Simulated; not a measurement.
**MoSe: magnetic order and moments**

Aim, for MoSe: relax the cell, then find which magnetic order is lowest.

Method: DFT PBE, scalar-relativistic, plane waves, PAW for the base; runs at other levels say so in their headings and inputs.

3 further runs of the same task are left out: 3 that didn't finish.

## 1. The system as given

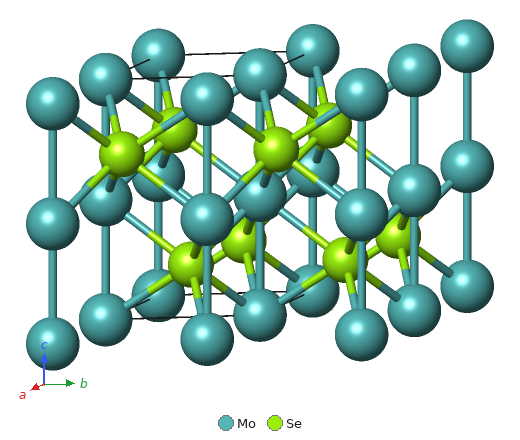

Start, viewed slightly off an axis; molybdenum teal, selenium green. 2×2×1 cells are drawn. Atoms on the faces are drawn again on the opposite ones.

Structure file:

```cif
data_structure
_symmetry_space_group_name_H-M 'P 1'
_symmetry_Int_Tables_number 1
_cell_length_a 3.6311
_cell_length_b 3.6311
_cell_length_c 5.6281
_cell_angle_alpha 90.000
_cell_angle_beta 90.000
_cell_angle_gamma 120.000
_cell_volume 64.26
loop_
_atom_site_label
_atom_site_type_symbol
_atom_site_fract_x
_atom_site_fract_y
_atom_site_fract_z
_atom_site_occupancy
Mo1 Mo 0.00000 0.00000 0.00000 1
Mo2 Mo 0.00000 0.00000 0.50000 1
Se1 Se 0.33333 0.66667 0.25000 1
Se2 Se 0.66667 0.33333 0.75000 1
```

The structure is invented: a known structure type filled with these elements, not a reported compound.

## 2. Quick check of gap, pressure and forces

Input file input.yaml:

```yaml
crystal:
  lattice:
    - [3.6310508083, 0.0, 0.0]
    - [-1.8155254042, 3.1445822425, 0.0]
    - [0.0, 0.0, 5.6281287529]
  atoms:
    - { symbol: Mo, position: [0.0, 0.0, 0.0], spin: 2.0 }
    - { symbol: Mo, position: [0.0, 0.0, 0.5], spin: 2.0 }
    - { symbol: Se, position: [0.3333333333, 0.6666666667, 0.25] }
    - { symbol: Se, position: [0.6666666667, 0.3333333333, 0.75] }
basis:
  ecutwfc: 420
kpoints:
  mp_grid: { grid: [6, 6, 4] }
hamiltonian:
  xc: pbe
scf:
  occupations: { method: gaussian, width: 0.1 }
  lower_state_search: "off"
output:
  forces: true
  stress: true
  eigenvalues: true
  populations: true
magnetization:
  spin_polarized: true
```

The run is started by

```
$ dft run input.yaml --threads 1 --pin off --max-ram 2560MiB --backend cpu --events-out ev --progress --plain --runs-dir out
```

The log of the run, cut to the lines that bear on the results:

```text
Warning: RAYON_NUM_THREADS=1 ignored (pool sized by the plan → 1); use --threads N
[...]
Pseudopotentials: kind: paw
Pseudopotential: Mo, paw, valence charge 14, recommended cutoff 420 eV (normal), Mo.paw
Pseudopotential: Se, paw, valence charge 16, recommended cutoff 420 eV (normal), Se.paw
Functional definition: PBE
[...]
Crystal: 4 atoms, lattice volume = 64.263 Å³
Basis set: ecut = 420 eV, 1243 PW (Γ), exchange–correlation on 50×50×80 points (8 copies of the dense FFT grid, shifted against one another)
Bands: 39, of which v1, the nominal top of the filled ones, is band 30 counted from 1 (29 counted from 0)
Symmetry: 24 space group operations
Space group: P63/mmc (ITA 194), of the structure as read, at distance tolerance 4.0e-5 Å
[...]
Fermi energy:    18.444871 eV
[...]
--- Forces (eV/Å), atoms counted from 1 ---
  atom   1  Mo    -0.00000000    -0.00000000    -0.00000000
  atom   2  Mo     0.00000000     0.00000000     0.00000000
  atom   3  Se    -0.00000000     0.00000000     0.00000000
  atom   4  Se     0.00000000    -0.00000000    -0.00000000
[...]
--- Stress (GPa, compression-positive) ---
       16.577971       0.000000       0.000000
        0.000000      16.577971      -0.000000
        0.000000      -0.000000      26.274851
  P = ⅓ Tr σ = 19.8103 GPa (198.103 kbar)
--- Band table (eV; the first three rows and the last of 42) ---
[...]
--- Löwdin populations: 4 sites ---
  site symbol       q [e]    m [muB]
     0     Mo     13.9967     0.3185
     1     Mo     13.9967     0.3185
     2     Se     15.8666     0.0162
     3     Se     15.8666     0.0162
  spilling = 0.004557 (of n_electrons = 60.000000)
```

It took 21 s on 1 thread of AMD EPYC 7R43 (Zen 3), shared host; peak memory 0.43 GiB.

Per atom:

| atom | moment in the atom's sphere (μB) | Löwdin electrons |
| --- | --- | --- |
| Mo1 | 0.24 | 14.00 |
| Mo2 | 0.24 | 14.00 |
| Se3 | 0.01 | 15.87 |
| Se4 | 0.01 | 15.87 |

The Löwdin counts miss 0.27 of the 60 electrons, which the atomic orbitals do not span, so they are no charges.

From the probe: pressure 19.8 GPa, largest force 0.00 eV/Å, gap on this mesh none (metal). Stress or forces are large, so a loose relaxation on a coarse mesh comes first.

## 3. Rough relaxation on the coarse mesh

Edit input.yaml of step 2 so:

```diff
@@ -6,4 +6,4 @@
   atoms:
-    - { symbol: Mo, position: [0.0, 0.0, 0.0], spin: 2.0 }
-    - { symbol: Mo, position: [0.0, 0.0, 0.5], spin: 2.0 }
+    - { symbol: Mo, position: [0.0, 0.0, 0.0], spin: 0.26 }
+    - { symbol: Mo, position: [0.0, 0.0, 0.5], spin: 0.26 }
     - { symbol: Se, position: [0.3333333333, 0.6666666667, 0.25] }
@@ -18,3 +18,2 @@
   occupations: { method: gaussian, width: 0.1 }
-  lower_state_search: "off"
 output:
@@ -26 +25,6 @@
   spin_polarized: true
+relax:
+  adjacent_minimum: "off"
+  f_tol: 0.05
+  max_steps: 80
+  cell: { stress_tol: 0.5 }
```

The run is started by

```
$ dft run input.yaml --threads 1 --pin off --max-ram 2560MiB --backend cpu --events-out ev --progress --plain --runs-dir out
```

The log of the run:

```text
Warning: RAYON_NUM_THREADS=1 ignored (pool sized by the plan → 1); use --threads N
Engine: dft, x86_64-unknown-linux-gnu
[... 4 set-up lines as earlier in the session ...]
  parameter kappa = 0.804
  parameter beta = 0.06672455060314922
  exchange = pbe_x(kappa = kappa, mu = beta*pi^2/3)
  correlation = pbe_c(beta = beta)
Crystal: 4 atoms, lattice volume = 64.263 Å³
Basis set: ecut = 420 eV, 1243 PW (Γ), exchange–correlation on 50×50×80 points (8 copies of the dense FFT grid, shifted against one another)
Bands: 37, of which v1, the nominal top of the filled ones, is band 30 counted from 1 (29 counted from 0)
[... 2 set-up lines as earlier in the session ...]
Magnetic group: BNS 194.263 (UNI 1493), of the structure as read, at distance tolerance 4.0e-5 Å
k-points: 21 of 144
Non-local potential: Mo, projectors of the file, l = 0: 3, l = 1: 2, l = 2: 2, l = 3: 1
Non-local potential: Se, projectors of the file, l = 0: 2, l = 1: 2, l = 2: 3, l = 3: 1
PAW form: soft (Blöchl's): semilocal exchange-correlation on the pseudo side does not see the compensation charge
PAW one-centre angular grid: Mo, 590 points (default); XC on 64 Gauss nodes
PAW one-centre angular grid: Se, 590 points (default); XC on 64 Gauss nodes
Initial density: superposition of atomic densities (chi_scale 0.1, normalization cell)
Starting moments: Σ|m| = 0.52 μB on 2 of 4 sites
Initial wavefunctions: pseudopotential atomic-orbital guess
Functional: x = pbe(κ = 0.804, μ = 0.2195149727645171), c = pbe(β = 0.06672455060314922)
SCF iter   1: F=—  HF=-20850.337393 eV  |F-HF|=—  |Δ(HF+E_count)|=         —  Δρ=3.11e-2 (↑3.11e-2 ↓2.95e-2)  dr2=2.66e0  dr2_m=3.29e-3  M=0.455 μB ∫|m|=0.457 μB  β_m=0.30  ethr=3.10e-3  ⟨swp⟩=5.2  Hψ=5557  notcnv=0
Mixer restart at iter 1: flushing history
preconditioner: auto → Kerker (q_TF=auto, 2.697 Å⁻¹)  [metal: Δε(μ)=0.018 eV  Ē_g=8.682 eV  σ=0.100 eV  W_gap=0.10  n_scr=22 (ndim 8)  ℏωp=22.7 eV  f_vac=0.000  D(μ)=5.01/eV (n_scr^D=54)]
spin=Collinear: Kerker preconditioning applied to the charge; magnetization (m = ρ↑ − ρ↓) channel mixes plain (no charge-response kernel on spin).
SCF iter   2: F=—  HF=-20849.500553 eV  |F-HF|=—  |Δ(HF+E_count)|=   8.37e-1  Δρ=2.16e-2 (↑2.16e-2 ↓2.07e-2)  dr2=1.17e0  dr2_m=2.03e-3  M=0.468 μB ∫|m|=0.470 μB  β_m=0.58  ethr=3.10e-3  ⟨swp⟩=2.0  Hψ=2103  notcnv=0  defer=53
SCF iter   3: F=—  HF=-20848.997813 eV  |F-HF|=—  |Δ(HF+E_count)|=   5.03e-1  Δρ=4.75e-3 (↑4.75e-3 ↓4.36e-3)  dr2=3.21e-2  dr2_m=2.48e-4  M=0.494 μB ∫|m|=0.496 μB  β_m=0.74  ethr=1.95e-3  ⟨swp⟩=2.1  Hψ=2255  notcnv=0  defer=57
SCF iter   4: F=—  HF=-20849.045531 eV  |F-HF|=—  |Δ(HF+E_count)|=         —  Δρ=2.38e-3 (↑2.38e-3 ↓1.80e-3)  dr2=8.01e-3  dr2_m=9.25e-4  M=0.574 μB ∫|m|=0.576 μB  β_m=0.74  ethr=5.34e-5  ⟨swp⟩=2.6  Hψ=2923  notcnv=0  defer=53
Mixer restart at iter 4: flushing history
SCF iter   5: F=—  HF=-20849.046669 eV  |F-HF|=—  |Δ(HF+E_count)|=   1.14e-3  Δρ=1.29e-3 (↑1.29e-3 ↓1.03e-3)  dr2=1.78e-3  dr2_m=4.40e-4  M=0.610 μB ∫|m|=0.612 μB  β_m=0.87  ethr=1.33e-5  ⟨swp⟩=2.0  Hψ=2689  notcnv=0  defer=54
SCF iter   6: F=—  HF=-20849.046834 eV  |F-HF|=—  |Δ(HF+E_count)|=   1.65e-4  Δρ=6.35e-4 (↑6.35e-4 ↓5.01e-4)  dr2=4.23e-4  dr2_m=1.15e-4  M=0.639 μB ∫|m|=0.642 μB  β_m=0.83  ethr=2.97e-6  ⟨swp⟩=2.0  Hψ=2614  notcnv=0  defer=54
SCF iter   7: F=—  HF=-20849.046758 eV  |F-HF|=—  |Δ(HF+E_count)|=   7.62e-5  Δρ=2.17e-4 (↑1.55e-4 ↓2.17e-4)  dr2=6.38e-5  dr2_m=9.69e-6  M=0.662 μB ∫|m|=0.666 μB  β_m=0.92  ethr=7.05e-7  ⟨swp⟩=2.0  Hψ=2737  notcnv=0  defer=54
SCF iter   8: F=—  HF=-20849.046783 eV  |F-HF|=—  |Δ(HF+E_count)|=   2.53e-5  Δρ=8.18e-5 (↑8.18e-5 ↓4.51e-5)  dr2=5.84e-6  dr2_m=1.39e-6  M=0.668 μB ∫|m|=0.672 μB  β_m=0.96  ethr=1.06e-7  ⟨swp⟩=2.0  Hψ=2114  notcnv=0  defer=54
SCF iter   9: F=—  HF=-20849.046789 eV  |F-HF|=—  |Δ(HF+E_count)|=   5.80e-6  Δρ=1.58e-5 (↑1.58e-5 ↓1.31e-5)  dr2=2.66e-7  dr2_m=4.97e-8  M=0.670 μB ∫|m|=0.674 μB  β_m=0.98  ethr=9.73e-9  ⟨swp⟩=2.0  Hψ=2513  notcnv=0  defer=54
SCF iter  10: F=—  HF=-20849.046789 eV  |F-HF|=—  |Δ(HF+E_count)|=   2.31e-8  Δρ=4.67e-6 (↑4.67e-6 ↓3.26e-6)  dr2=4.46e-8  dr2_m=1.27e-9  M=0.671 μB ∫|m|=0.675 μB  β_m=0.99  ethr=4.43e-10  ⟨swp⟩=2.1  Hψ=2265  notcnv=0  defer=54
SCF iter  11: F=-20849.046789 eV  HF=-20849.046789 eV  |F-HF|=3.64e-11  |Δ(HF+E_count)|=   4.15e-9  Δρ=4.40e-7 (↑4.06e-7 ↓4.40e-7)  dr2=3.36e-10  dr2_m=1.42e-11  M=0.671 μB ∫|m|=0.675 μB  ethr=7.43e-11  ⟨swp⟩=7.2  Hψ=5561  notcnv=0
SCF 1 converged in 11 iterations: F = -20849.046789 eV  dr2 = 3.36e-10
relax step   1: F+E_penalty+E_count = -20849.04678895 eV  Δ(F+E_penalty+E_count) = +0.000e0 eV  max|allowed force component| = 3.123e-17 eV/Å  Δτ_max = 0.0000 Å  P = +19.810 GPa  Ω = 64.263 Å³  (11 SCF iters, dr2 threshold 1.00e-7 eV, accepted)
[... from here on, the SCF cycles and remarks between the steps are left out ...]
relax step   2: F+E_penalty+E_count = -20849.47850795 eV  Δ(F+E_penalty+E_count) = -4.317e-1 eV  max|allowed force component| = 4.048e-17 eV/Å  Δτ_max = 0.0000 Å  P = +0.810 GPa  Ω = 70.480 Å³  energy of the carried Pulay correction = -1.203e-3 eV  (9 SCF iters, dr2 threshold 4.00e-7 eV, accepted)
relax step   3: F+E_penalty+E_count = -20849.67396998 eV  Δ(F+E_penalty+E_count) = -1.955e-1 eV  max|allowed force component| = 1.460e-17 eV/Å  Δτ_max = 0.0000 Å  P = -2.053 GPa  Ω = 70.563 Å³  energy of the carried Pulay correction = -1.258e-3 eV  (9 SCF iters, dr2 threshold 4.00e-7 eV, accepted)
relax step   4: F+E_penalty+E_count = -20849.84124402 eV  Δ(F+E_penalty+E_count) = -1.673e-1 eV  max|allowed force component| = 6.303e-17 eV/Å  Δτ_max = 0.0000 Å  P = -1.710 GPa  Ω = 69.313 Å³  energy of the carried Pulay correction = -1.073e-3 eV  (9 SCF iters, dr2 threshold 4.00e-7 eV, accepted)
relax step   5: F+E_penalty+E_count = -20849.87147458 eV  Δ(F+E_penalty+E_count) = -3.023e-2 eV  max|allowed force component| = 1.735e-17 eV/Å  Δτ_max = 0.0000 Å  P = +0.836 GPa  Ω = 67.546 Å³  energy of the carried Pulay correction = -7.780e-4 eV  (8 SCF iters, dr2 threshold 4.00e-7 eV, accepted)
relax step   6: F+E_penalty+E_count = -20849.87455161 eV  Δ(F+E_penalty+E_count) = -3.077e-3 eV  max|allowed force component| = 3.412e-17 eV/Å  Δτ_max = 0.0000 Å  P = -0.047 GPa  Ω = 68.038 Å³  energy of the carried Pulay correction = -8.634e-4 eV  (6 SCF iters, dr2 threshold 4.00e-7 eV, accepted)
relax step   7: F+E_penalty+E_count = -20849.88194267 eV  Δ(F+E_penalty+E_count) = -7.391e-3 eV  max|allowed force component| = 1.735e-17 eV/Å  Δτ_max = 0.0000 Å  P = +0.159 GPa  Ω = 68.038 Å³  stress off target by 5.02e-1 GPa  SCF on the basis re-selected at this cell (its energy is not comparable with the rows above)  (8 SCF iters)
relax step   8: F+E_penalty+E_count = -20849.88233681 eV  Δ(F+E_penalty+E_count) = -3.941e-4 eV  max|allowed force component| = 4.279e-17 eV/Å  Δτ_max = 0.0000 Å  P = +0.099 GPa  Ω = 68.018 Å³  energy of the carried Pulay correction = -2.851e-6 eV  (5 SCF iters, dr2 threshold 4.00e-7 eV, accepted)
relax step   9: F+E_penalty+E_count = -20849.88234398 eV  Δ(F+E_penalty+E_count) = -7.164e-6 eV  max|allowed force component| = 4.395e-17 eV/Å  Δτ_max = 0.0000 Å  P = +0.099 GPa  Ω = 68.018 Å³  stress off target by 1.65e-1 GPa  SCF on the basis re-selected at this cell (its energy is not comparable with the rows above)  (4 SCF iters)
basis re-selected at this cell: Δ(F+E_penalty+E_count) = -7.164e-6 eV, ΔP = +0.000 GPa vs the last step (what re-selecting the basis moved, of the pressure what is left beyond the Pulay correction that the steps carried, after the strain that the cell walked since its last selection, with what the two solves' SCF thresholds leave and, on support functions, any second-order correction that the steps lacked; it is no measure of the basis error at this ecutwfc). This SCF's stress stands 1.65e-1 GPa from its target on what of the cell is left free (relax.cell.stress_tol is 5.00e-1 GPa) and its largest allowed force component is 4.39e-17 eV/Å (relax.f_tol is 5.00e-2 eV/Å): within both
SCF converged after 4 iterations
Magnetization: 0.0000 μB (30.0000 up, 30.0000 down)
Absolute magnetization: 0.0000 μB (∫|ρ↑−ρ↓|, with the PAW one-centre terms)
Spin contamination: 0.0000 ħ² per cell (⟨S²⟩ above its minimum at these occupations)
Per-site moments (μB) at R_I (Å): [(3.353053921946838e-7, 1.0675165404580096), (3.353053921185252e-7, 1.0675165404580096), (-2.0336344606281955e-8, 1.0675165404580096), (-2.0336344841400993e-8, 1.0675165404580096)]
Free energy (F): -20849.882344 eV
Harris-Foulkes:  -20849.882344 eV  (|F-HF|=9.82e-11)
Internal energy: -20849.866937 eV  (E = F + TS)
E sigma→0 (E₀):  -20849.874641 eV
Entropy (-TS):   -0.015407 eV (-3.852 meV/atom)
Fermi energy:    17.538571 eV
--- Per-component energies (eV) ---
  E_band       = -746.876234
  E_kinetic    = 1126.274442
  E_local      = -5739.005538  (includes V_loc(G=0)·N_el)
  E_nonlocal   = -898.800636
  E_hartree    = 2638.405646
  E_xc         = -576.409581
  E_vxc        = -656.201579  (∫ρ·V_xc dr)
  E_paw        = -10229.274227  (= ΣΔE_a)
  E_vpaw       = 144.046850  (= ΣTr[D̂ρ^β])
  E_aug_tail   = -0.001078  (compensation charges beyond the density's cutoff)
  E_ewald      = -7171.055967
  E_smearing   = -0.015407  (= −TS)
  E_closure    = 0.000000  (closes the sum)
  Σ components = -20849.882344   (vs F -20849.882344, Δ=0.00e0)
--- Forces (eV/Å), atoms counted from 1 ---
  atom   1  Mo    -0.00000000    -0.00000000    -0.00000000
  atom   2  Mo     0.00000000    -0.00000000     0.00000000
  atom   3  Se     0.00000000     0.00000000    -0.00000000
  atom   4  Se    -0.00000000    -0.00000000     0.00000000
  max |Σ_I F_I| component: 5.26e-30 eV/Å
--- Stress (GPa, compression-positive) ---
        0.065759      -0.000000      -0.000000
       -0.000000       0.065759      -0.000000
       -0.000000      -0.000000       0.164769
  P = ⅓ Tr σ = 0.0988 GPa (0.988 kbar)
--- Band table (eV; the first three rows and the last of 42) ---
  k-point 0 ↑: bands = ["-43.9164", "-43.9045", "-31.8177", "-31.8177", "-31.8177", "-31.8177", "-31.8128", "-31.8124", "-31.8081", "-31.8081", "-31.8078", "-31.8078", "-18.3115", "-18.1145", "-17.9195", "-17.9195", "-17.9010", "-17.9010", "1.2231", "2.5422", "9.2997", "12.6404", "12.6404", "13.7503", "14.2639", "15.7291", "15.7291", "15.8233", "15.8233", "15.9254", "15.9254", "17.4246", "17.4246", "18.2064", "20.6195", "21.1811", "21.4662"]
[... 3 lines left out ...]
--- Relaxed structure (7 steps of the walk, 7 accepted, 2 SCFs on fresh bases) ---
  F+E_penalty+E_count = -20849.88234398 eV   max|allowed force component| = 4.395e-17 eV/Å   (the final SCF, on the basis selected at the relaxed cell)
  cell:  # Å, volume = 68.0184 Å³
    - [3.4404515405180196, 2.7352217870137354e-11, 8.49748595641386e-18]
    - [-1.7202257702826975, 2.979518434564236, -4.248742978265432e-18]
    - [1.3171103232355469e-17, 7.577212002429916e-33, 6.635366125343426]
  atoms:
    - { symbol: Mo, position: [5.141277502952808e-35, 1.8086700962162317e-34, 2.8432889743235738e-36] }
    - { symbol: Mo, position: [-3.851859888774472e-34, -1.462566559251081e-34, 0.49999999999999994] }
    - { symbol: Se, position: [0.3333333333333333, 0.6666666666666667, 0.24999999999999997] }
    - { symbol: Se, position: [0.6666666666666666, 0.3333333333333333, 0.75] }
--- Löwdin populations: 4 sites ---
  site symbol       q [e]    m [muB]
     0     Mo     13.9616     0.0000
     1     Mo     13.9616     0.0000
     2     Se     15.9051    -0.0000
     3     Se     15.9051    -0.0000
  spilling = 0.004442 (of n_electrons = 60.000000)
```

Wall time 2 min (1 thread of AMD EPYC 7R43 (Zen 3), shared host); peak memory 0.46 GiB.

Step by step:

```
step  E - E(step 1) (eV/cell)  largest force component (eV/Å)  pressure (GPa)  volume (Å³)
   1                   0.0000                          0.0000           19.81        64.26
   2                  -0.4317                          0.0000            0.81        70.48
   3                  -0.6272                          0.0000           -2.05        70.56
   4                  -0.7945                          0.0000           -1.71        69.31
   5                  -0.8247                          0.0000            0.84        67.55
   6                  -0.8278                          0.0000           -0.05        68.04
   7                  -0.8352                          0.0000            0.16        68.04
   8                  -0.8355                          0.0000            0.10        68.02
   9                  -0.8356                          0.0000            0.10        68.02
```

Step 1 is the start. Steps 7, 9 each repeat the geometry before them on a plane-wave basis chosen anew, so the energy can jump there without any move.

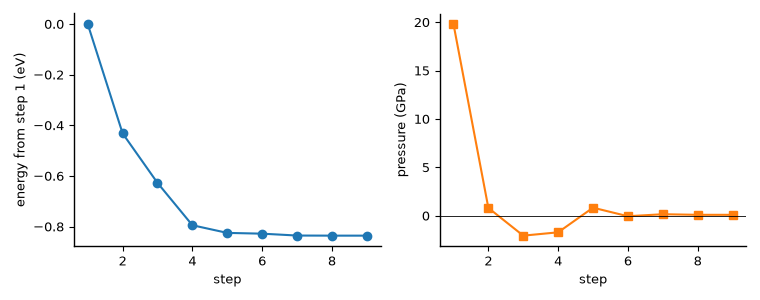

Energy and pressure along the relaxation.

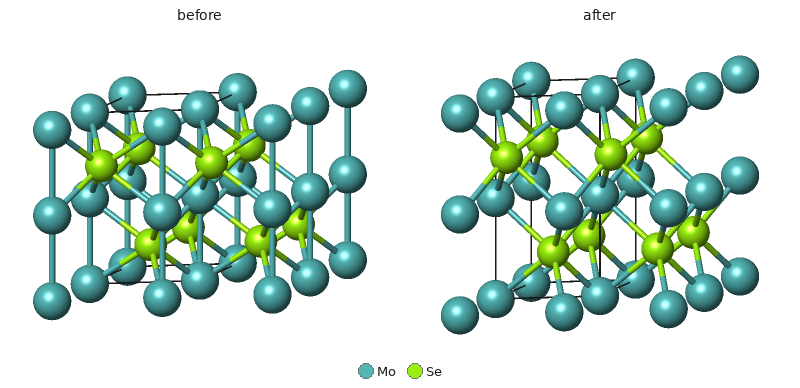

The structure before (left) and after (right) the relaxation, drawn at the same scale.

|  | before | after | change |
| --- | --- | --- | --- |
| a (Å) | 3.631 | 3.440 | -5.2 % |
| b (Å) | 3.631 | 3.440 | -5.2 % |
| c (Å) | 5.628 | 6.635 | +17.9 % |
| volume (Å³/atom) | 16.07 | 17.00 | +5.8 % |
| shortest distance (Å) | 2.525 | 2.588 | +2.5 % |
| space group (0.01 Å) | P6_3/mmc | P6_3/mmc | same |

Forces and stress were held to the start's 24 operations: a distortion of lower symmetry was not tested.

By site:

| atom | Löwdin electrons |
| --- | --- |
| Mo1 | 13.96 |
| Mo2 | 13.96 |
| Se3 | 15.90 |
| Se4 | 15.90 |

The Löwdin counts miss 0.27 of the 60 electrons, which the atomic orbitals do not span, so they are no charges.

(Continued in part 2 of 3.)
